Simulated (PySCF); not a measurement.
**Single-point calculation of C₁₀H₁₁BGeO₂**

- system: C₁₀H₁₁BGeO₂, SMILES OB(O)c1cc2cccccc-2[c]1[GeH3]
- method: B3LYP/6-31G* single-point energy, gas phase (PySCF 2.14.0)

The geometry comes from this level: GFN2-xTB.

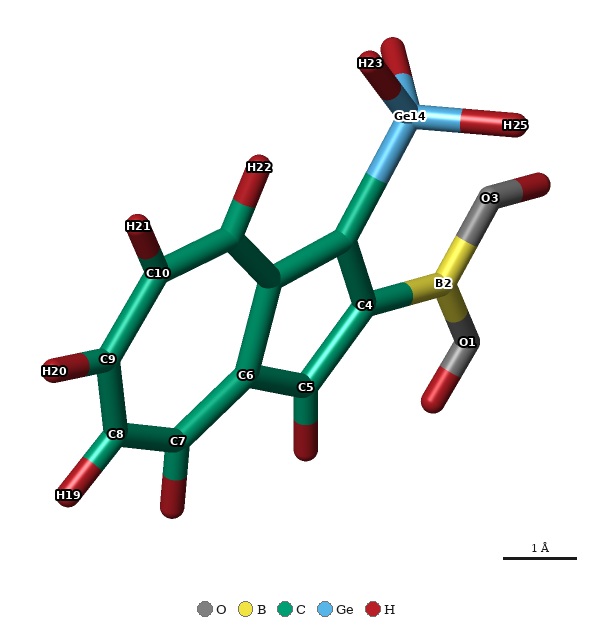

Fig. 1: The input geometry (stick view, seen at a tilt; atoms are numbered from 1 in the order of the input). Sticks mark near contacts.

The input
```
{"job": {"xc": "B3LYP", "basis": "6-31G*", "kind": "sp"}, "charge": 0, "multiplicity": 1}
O     -3.565838    -2.136127     0.766242
B     -2.956940    -0.967483     0.429978
O     -3.733429     0.115377     0.190396
C     -1.422505    -0.739128     0.291510
C     -0.374473    -1.650801     0.460730
C      0.842233    -1.008087     0.242252
C      2.092306    -1.596713     0.327500
C      3.336919    -1.021306     0.128043
C      3.639493     0.290827    -0.212897
C      2.792418     1.365250    -0.441528
C      1.406081     1.413317    -0.384597
C      0.513655     0.401862    -0.087532
C     -0.884712     0.520326    -0.044724
Ge    -1.993421     2.074933    -0.362790
H     -2.984122    -2.875361     0.930659
H     -4.675957    -0.029435     0.277553
H     -0.478926    -2.691326     0.719586
H      2.089741    -2.650372     0.587456
H      4.187106    -1.680923     0.253159
H      4.696986     0.506788    -0.316474
H      3.281380     2.296974    -0.699177
H      0.953987     2.374694    -0.601568
H     -1.109596     3.261087    -0.688675
H     -2.772206     2.508153     0.832452
H     -2.891115     1.941619    -1.545678
```

The first line tells a small driver script what to run in PySCF; the rest is the geometry in Å.

Run as:
```bash
OMP_NUM_THREADS=1 python <driver script> task.json out
```

Log
```
coarse grid: 101952 points
cycle   1  E = -2639.5740579201  dE =  2.043e+00  |g| = 1.058e+00  |ddm| = 5.737e+00
cycle   2  E = -2639.3220600260  dE =  2.520e-01  |g| = 1.518e+00  |ddm| = 2.223e+00
cycle   3  E = -2639.7603628249  dE = -4.383e-01  |g| = 3.113e-01  |ddm| = 1.595e+00
cycle   4  E = -2639.7868280182  dE = -2.647e-02  |g| = 1.195e-01  |ddm| = 4.859e-01
cycle   5  E = -2639.7908470082  dE = -4.019e-03  |g| = 3.866e-02  |ddm| = 1.714e-01
cycle   6  E = -2639.7912060831  dE = -3.591e-04  |g| = 7.667e-03  |ddm| = 4.695e-02
cycle   7  E = -2639.7912158715  dE = -9.788e-06  |g| = 3.814e-03  |ddm| = 1.239e-02
cycle   8  E = -2639.7912195859  dE = -3.714e-06  |g| = 8.116e-04  |ddm| = 5.051e-03
final grid: 217840 points
cycle   9  E = -2639.7912335825  dE =  4.098e-07  |g| = 1.557e-03  |ddm| = 4.094e-03
cycle  10  E = -2639.7912310319  dE =  2.551e-06  |g| = 3.248e-03  |ddm| = 6.102e-03
cycle  11  E = -2639.7912342788  dE = -3.247e-06  |g| = 2.490e-04  |ddm| = 4.293e-03
cycle  12  E = -2639.7912342910  dE = -1.225e-08  |g| = 5.406e-05  |ddm| = 2.711e-04
cycle  13  E = -2639.7912342918  dE = -8.040e-10  |g| = 1.890e-05  |ddm| = 8.464e-05
```

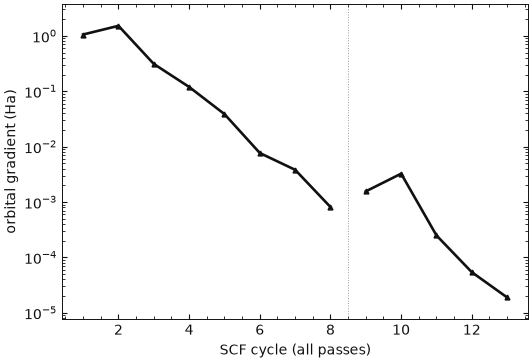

Fig. 2: Convergence of the self-consistent field: orbital gradient against the SCF cycle. The dotted line marks the change from a coarse to the final integration grid. The first 8 cycles use a coarse grid, the final grid takes over at cycle 9, and the field converges after 13 cycles in all.

```
converged SCF energy = -2639.7912342918
```

Summary

```json
{"quantity": "outcome", "value": "converged"}
{"quantity": "total energy", "value": "−2639.791234 hartree"}
{"quantity": "HOMO", "value": "−5.28 eV"}
{"quantity": "LUMO", "value": "−2.08 eV"}
{"quantity": "dipole moment", "value": "2.68 D"}
{"quantity": "hardware", "value": "1 CPU thread, shared host"}
{"quantity": "wall time", "value": "30 s"}
{"quantity": "peak memory", "value": "1.2 GiB"}
```

Hardware used: one thread of AMD EPYC 7B13. The machine was shared with other jobs.
